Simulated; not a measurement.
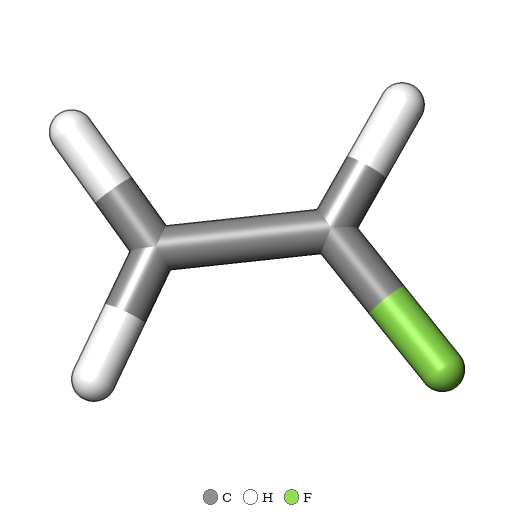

(Drawn from a calculation with the program.)

Every bond is drawn as one stick, whatever its order.

Count the atoms of each element.

Answer. C2H3F, 6 atoms: 2 carbon, 3 hydrogen and 1 fluorine.

Count the bonded pairs by element.

Answer. 3 C–H, 1 C–F, 1 C–C. Sticks follow a distance rule.

Give the symmetry (Schoenflies symbol).

Answer. Cs.

How many atoms are distinct by symmetry?

Answer. 6: 1 C, 1 H, 1 H, 1 C, 1 F, 1 H.

Run time: the PBE0-D4/def2-TZVP relaxation behind this (6 atoms in its input) took 7 s on 2 threads of Arm Neoverse V2. The host was shared, and the program was a development build.
